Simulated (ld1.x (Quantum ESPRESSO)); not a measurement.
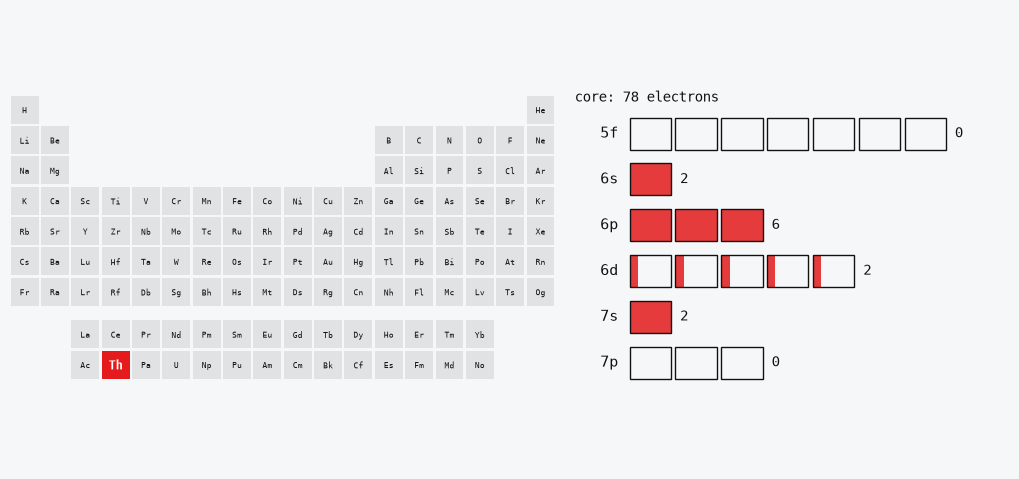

Figure 1. Left, the place of thorium in the periodic table; right, the valence shells of the reference configuration: a box for each of the 2l + 1 orbitals, shaded by the share of the shell that is filled, with the electron count at the right.

Pseudopotential generation for Th

Thorium (Th, Z = 90), core [Xe] 4f14 5d10, reference valence 5f0 6s2 6p6 6d2 7s2 7p0, valence charge 12. Level asked for: TM potential, LDA (PZ), scalar-relativistic, made with ld1.x (Quantum ESPRESSO) 7.5.

**Input file**
```
 &input
   title='Th', zed=90., rel=1, dft='PZ', iswitch=3,
   config='[Rn] 5f0 6d2 7s2 7p0',
   nld=4, rlderiv=3.35, eminld=-5.0, emaxld=5.0, deld=0.02
 /
 &inputp
   pseudotype=2, tm=.true., lloc=0,
   nlcc=.true., new_core_ps=.true., rcore=1.15,
   file_pseudopw='Th.UPF', file_wfcaegen='ae.wfc', file_wfcncgen='nc.wfc', file_beta='beta', file_chi='chi'
 /
4
6P  2  1   6.00   0.00  3.10  3.10  0.0
6D  3  2   2.00   0.00  2.55  2.55  0.0
5F  4  3   0.00   0.00  1.35  1.35  0.0
6S  1  0   2.00   0.00  2.30  2.30  0.0
 &test
   configts(1)='5f0 6s2 6p6 6d2 7s2 7p0'
 /
```

Run as:
```bash
ld1.x < Th.in > Th.out
```

**Log**
```
     Program LD1 v.7.5
     --------------------------- All-electron run ----------------------------

     Th
     scalar relativistic calculation

     atomic number is 90.00
     dft =PZ   lsd =0 sic =0 latt =0  beta=0.20 tr2=1.0E-14
     Exchange-correlation= PZ
                           (   1   1   0   0   0   0   0)
     mesh =1289 r(mesh) =  99.50325 a.u. xmin = -7.00 dx = 0.01250
     1 Ry =  13.60569312 eV, c = 137.03599908

     n l     nl                  e(Ry)          e(Ha)          e(eV)
     1 0     1S 1( 2.00)     -8083.4838     -4041.7419   -109981.4004
     2 0     2S 1( 2.00)     -1499.0404      -749.5202    -20395.4837
     2 1     2P 1( 6.00)     -1254.3374      -627.1687    -17066.1291
     3 0     3S 1( 2.00)      -375.6835      -187.8417     -5111.4342
     3 1     3P 1( 6.00)      -307.4057      -153.7029     -4182.4677
     4 0     4S 1( 2.00)       -94.3935       -47.1968     -1284.2896
     4 1     4P 1( 6.00)       -72.0769       -36.0384      -980.6559
     3 2     3D 1(10.00)      -246.2382      -123.1191     -3350.2412
     5 0     5S 1( 2.00)       -20.8263       -10.4131      -283.3560
     5 1     5P 1( 6.00)       -14.0045        -7.0023      -190.5413
     4 2     4D 1(10.00)       -48.9803       -24.4902      -666.4114
     6 0     6S 1( 2.00)        -3.3929        -1.6965       -46.1630
     5 2     5D 1(10.00)        -6.6857        -3.3429       -90.9639
     4 3     4F 1(14.00)       -24.2343       -12.1171      -329.7244
     6 1     6P 1( 6.00)        -1.7254        -0.8627       -23.4759
     5 3     5F 1( 0.00)        -0.2931        -0.1465        -3.9874
     6 2     6D 1( 2.00)        -0.2360        -0.1180        -3.2114
     7 0     7S 1( 2.00)        -0.3361        -0.1681        -4.5732
     7 1     7P 1( 0.00)        -0.0983        -0.0491        -1.3369

     final scf error:  5.3E-15 reached in  32 iterations

     Etot =  -52868.530616 Ry,  -26434.265308 Ha, -719313.003428 eV

     Ekin =   61681.628240 Ry,   30840.814120 Ha,  839221.305160 eV
     Encl = -133416.667677 Ry,  -66708.333839 Ha,-1815226.237906 eV
     Eh   =   19746.917358 Ry,    9873.458679 Ha,  268670.497694 eV
     Exc  =    -880.408537 Ry,    -440.204268 Ha,  -11978.568376 eV

     normalization and overlap integrals

     s(1S/1S) =  1.000000  <r> =   0.0141  <r2> =    0.0003  r(max) =   0.0084
     s(2S/2S) =  1.000000  <r> =   0.0592  <r2> =    0.0042  r(max) =   0.0498
     s(2P/2P) =  1.000000  <r> =   0.0549  <r2> =    0.0037  r(max) =   0.0423
     s(3S/3S) =  1.000000  <r> =   0.1528  <r2> =    0.0267  r(max) =   0.1405
     s(3P/3P) =  1.000000  <r> =   0.1566  <r2> =    0.0285  r(max) =   0.1441
     s(4S/4S) =  1.000000  <r> =   0.3318  <r2> =    0.1242  r(max) =   0.3167
     s(4P/4P) =  1.000000  <r> =   0.3567  <r2> =    0.1445  r(max) =   0.3371
     s(3D/3D) =  1.000000  <r> =   0.1422  <r2> =    0.0236  r(max) =   0.1165
     s(5S/5S) =  1.000000  <r> =   0.6968  <r2> =    0.5425  r(max) =   0.6621
     s(5P/5P) =  1.000000  <r> =   0.7848  <r2> =    0.6911  r(max) =   0.7318
     s(4D/4D) =  1.000000  <r> =   0.3709  <r2> =    0.1583  r(max) =   0.3371
     s(6S/6S) =  1.000000  <r> =   1.5311  <r2> =    2.6170  r(max) =   1.4017
     s(5D/5D) =  1.000000  <r> =   0.9291  <r2> =    0.9804  r(max) =   0.8396
     s(4F/4F) =  1.000000  <r> =   0.3703  <r2> =    0.1610  r(max) =   0.2975
     s(6P/6P) =  1.000000  <r> =   1.8761  <r2> =    3.9585  r(max) =   1.6698
     s(5F/5F) =  1.000000  <r> =   1.5980  <r2> =    3.2040  r(max) =   1.1476
     s(6D/6D) =  1.000000  <r> =   3.1448  <r2> =   11.6752  r(max) =   2.4295
     s(7S/7S) =  1.000000  <r> =   4.0393  <r2> =   18.3962  r(max) =   3.4910
     s(7P/7P) =  1.000000  <r> =   5.8437  <r2> =   38.9934  r(max) =   4.8924

     ------------------------ End of All-electron run ------------------------

     --------------------- Generating NC pseudopotential ---------------------

      Generating local pot.: lloc=0, matching radius rcloc =   2.3000

      Computing core charge for nlcc:

       r > 1.16 : true rho core
      Core charge pseudized with two Bessel functions
      Integrated core pseudo-charge :  29.69

      Wfc   6P  rcut= 3.081  Using Troullier-Martins method

      Wfc   6D  rcut= 2.522  Using Troullier-Martins method

      Wfc   5F  rcut= 1.350  Using Troullier-Martins method

     ------------------- End of pseudopotential generation -------------------

     --------------------------- All-electron run ----------------------------

     Th
     scalar relativistic calculation

     atomic number is 90.00
     dft =PZ   lsd =0 sic =0 latt =0  beta=0.20 tr2=1.0E-14
     Exchange-correlation= PZ
                           (   1   1   0   0   0   0   0)
     mesh =1289 r(mesh) =  99.50325 a.u. xmin = -7.00 dx = 0.01250
     1 Ry =  13.60569312 eV, c = 137.03599908

     n l     nl                  e(Ry)          e(Ha)          e(eV)
     1 0     1S 1( 2.00)     -8083.4838     -4041.7419   -109981.4004
     2 0     2S 1( 2.00)     -1499.0404      -749.5202    -20395.4837
     2 1     2P 1( 6.00)     -1254.3374      -627.1687    -17066.1291
     3 0     3S 1( 2.00)      -375.6835      -187.8417     -5111.4342
     3 1     3P 1( 6.00)      -307.4057      -153.7029     -4182.4677
     4 0     4S 1( 2.00)       -94.3935       -47.1968     -1284.2896
     4 1     4P 1( 6.00)       -72.0769       -36.0384      -980.6559
     3 2     3D 1(10.00)      -246.2382      -123.1191     -3350.2412
     5 0     5S 1( 2.00)       -20.8263       -10.4131      -283.3560
     5 1     5P 1( 6.00)       -14.0045        -7.0023      -190.5413
     4 2     4D 1(10.00)       -48.9803       -24.4902      -666.4114
     6 0     6S 1( 2.00)        -3.3929        -1.6965       -46.1630
     5 2     5D 1(10.00)        -6.6857        -3.3429       -90.9639
     4 3     4F 1(14.00)       -24.2343       -12.1171      -329.7244
     6 1     6P 1( 6.00)        -1.7254        -0.8627       -23.4759
     5 3     5F 1( 0.00)        -0.2931        -0.1465        -3.9874
     6 2     6D 1( 2.00)        -0.2360        -0.1180        -3.2114
     7 0     7S 1( 2.00)        -0.3361        -0.1681        -4.5732
     7 1     7P 1( 0.00)        -0.0983        -0.0491        -1.3369

     final scf error:  5.3E-15 reached in  32 iterations

     Etot =  -52868.530616 Ry,  -26434.265308 Ha, -719313.003428 eV

     Ekin =   61681.628240 Ry,   30840.814120 Ha,  839221.305160 eV
     Encl = -133416.667677 Ry,  -66708.333839 Ha,-1815226.237906 eV
     Eh   =   19746.917358 Ry,    9873.458679 Ha,  268670.497694 eV
     Exc  =    -880.408537 Ry,    -440.204268 Ha,  -11978.568376 eV

     normalization and overlap integrals

     s(1S/1S) =  1.000000  <r> =   0.0141  <r2> =    0.0003  r(max) =   0.0084
     s(2S/2S) =  1.000000  <r> =   0.0592  <r2> =    0.0042  r(max) =   0.0498
     s(2P/2P) =  1.000000  <r> =   0.0549  <r2> =    0.0037  r(max) =   0.0423
     s(3S/3S) =  1.000000  <r> =   0.1528  <r2> =    0.0267  r(max) =   0.1405
     s(3P/3P) =  1.000000  <r> =   0.1566  <r2> =    0.0285  r(max) =   0.1441
     s(4S/4S) =  1.000000  <r> =   0.3318  <r2> =    0.1242  r(max) =   0.3167
     s(4P/4P) =  1.000000  <r> =   0.3567  <r2> =    0.1445  r(max) =   0.3371
     s(3D/3D) =  1.000000  <r> =   0.1422  <r2> =    0.0236  r(max) =   0.1165
     s(5S/5S) =  1.000000  <r> =   0.6968  <r2> =    0.5425  r(max) =   0.6621
     s(5P/5P) =  1.000000  <r> =   0.7848  <r2> =    0.6911  r(max) =   0.7318
     s(4D/4D) =  1.000000  <r> =   0.3709  <r2> =    0.1583  r(max) =   0.3371
     s(6S/6S) =  1.000000  <r> =   1.5311  <r2> =    2.6170  r(max) =   1.4017
     s(5D/5D) =  1.000000  <r> =   0.9291  <r2> =    0.9804  r(max) =   0.8396
     s(4F/4F) =  1.000000  <r> =   0.3703  <r2> =    0.1610  r(max) =   0.2975
     s(6P/6P) =  1.000000  <r> =   1.8761  <r2> =    3.9585  r(max) =   1.6698
     s(5F/5F) =  1.000000  <r> =   1.5980  <r2> =    3.2040  r(max) =   1.1476
     s(6D/6D) =  1.000000  <r> =   3.1448  <r2> =   11.6752  r(max) =   2.4295
     s(7S/7S) =  1.000000  <r> =   4.0393  <r2> =   18.3962  r(max) =   3.4910
     s(7P/7P) =  1.000000  <r> =   5.8437  <r2> =   38.9934  r(max) =   4.8924

     ------------------------ End of All-electron run ------------------------

     Computing logarithmic derivative in   3.34163

       Warning: n=2, l=1 expected 0 nodes, found 1
       Setting wfc to zero for this iteration
       (This warning will only be printed once per wavefunction)

       Warning: n=2, l=0 expected 1 nodes, found 0
       Setting wfc to zero for this iteration
       (This warning will only be printed once per wavefunction)

       Warning: n=1, l=0 expected 0 nodes, found 1
       Setting wfc to zero for this iteration
       (This warning will only be printed once per wavefunction)

       Warning: n=3, l=2 expected 0 nodes, found 1
       Setting wfc to zero for this iteration
       (This warning will only be printed once per wavefunction)

     Message from routine run_pseudo:
     Warning: convergence not achieved

       Warning: n=4, l=3 expected 0 nodes, found 2
       Setting wfc to zero for this iteration
       (This warning will only be printed once per wavefunction)

       Warning: n=3, l=1 expected 1 nodes, found 3
       Setting wfc to zero for this iteration
       (This warning will only be printed once per wavefunction)

     Computing logarithmic derivative in   3.34163
     Computing the partial wave expansion
       no projector for channel:   0
     R is outside the sphere for l=    1 j= 0.00
     R is outside the sphere for l=    2 j= 0.00
     R is outside the sphere for l=    3 j= 0.00

     ---------------------- Testing the pseudopotential ----------------------

     Th
     scalar relativistic calculation

     atomic number is 90.00   valence charge is 12.00
     dft =PZ   lsd =0 sic =0 latt =0  beta=0.20 tr2=1.0E-14
     mesh =1289 r(mesh) =  99.50325 xmin = -7.00 dx = 0.01250

     n l     nl             e AE (Ry)        e PS (Ry)    De AE-PS (Ry)
     4 3     5F   1( 0.00)       -0.29307       -0.29307        0.00000
     1 0     6S   1( 2.00)       -3.39292       -0.02955       -3.36337  !
     2 1     6P   1( 6.00)       -1.72545       -0.09111       -1.63434  !
     3 2     6D   1( 2.00)       -0.23603       -0.01000       -0.22603  !
     2 0     7S   1( 2.00)       -0.33612       -0.00748       -0.32864  !
     3 1     7P   1( 0.00)       -0.09826       -0.09826        0.00000

     eps = 7.2E-05  iter =201

     Etot =  -52868.530616 Ry,  -26434.265308 Ha, -719313.003428 eV
     Etotps =   -80.273832 Ry,     -40.136916 Ha,   -1092.181130 eV

     Ekin =      25.279505 Ry,      12.639753 Ha,     343.945193 eV
     Encl =     -27.928036 Ry,     -13.964018 Ha,    -379.980284 eV
     Ehrt =       4.096798 Ry,       2.048399 Ha,      55.739781 eV
     Ecxc =     -81.722100 Ry,     -40.861050 Ha,   -1111.885820 eV
     (Ecc =     -75.634933 Ry,     -37.817466 Ha,   -1029.065682 eV)

     ---------------------- End of pseudopotential test ----------------------
```

**What the run reported**

- outcome: not converged
- hardware: 1 CPU thread, shared host
- wall time: 2.4 s

**What went wrong**

The pseudo-atom did not reach self-consistency.
